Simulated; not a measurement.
# The potential across O/Al(100)

A slab of O/Al(100) between vacuum on both sides (PBE, 6 × 6 k-points in the plane). The curve is the electrostatic potential energy of an electron, averaged over planes parallel to the surface; zero is the Fermi level.

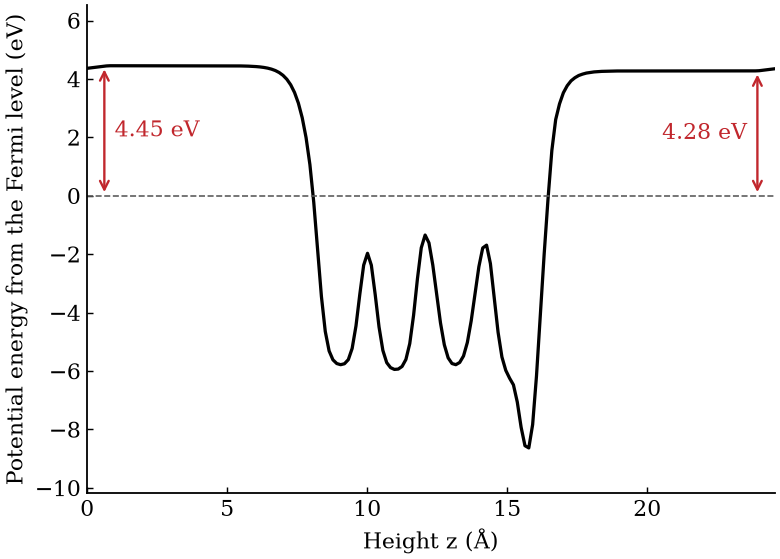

Away from the slab the potential is flat, and its height above the Fermi level is the work function: 4.28 eV on the upper face and 4.45 eV on the lower one. The difference of 0.17 eV is the step that the slab's dipole makes between its two sides. There is one O atom to 16.4 Å² of surface. O sits on the upper face alone, in hollows; whether it would rather sit elsewhere isn't told here. The lower face is bare. Near the atoms the curve depends on how their cores are smoothed; only its flat parts count here. With so few layers the work function can still change by about a tenth of an eV as the slab grows.

Unless a measurement is named, the values are calculated.

Run time: 88 s on 2 threads of Arm Neoverse V1, shared host (relaxation of atoms and DOS, PBE, Al8O, 18 atoms, k-mesh 6×6×1, cutoff 420 eV).
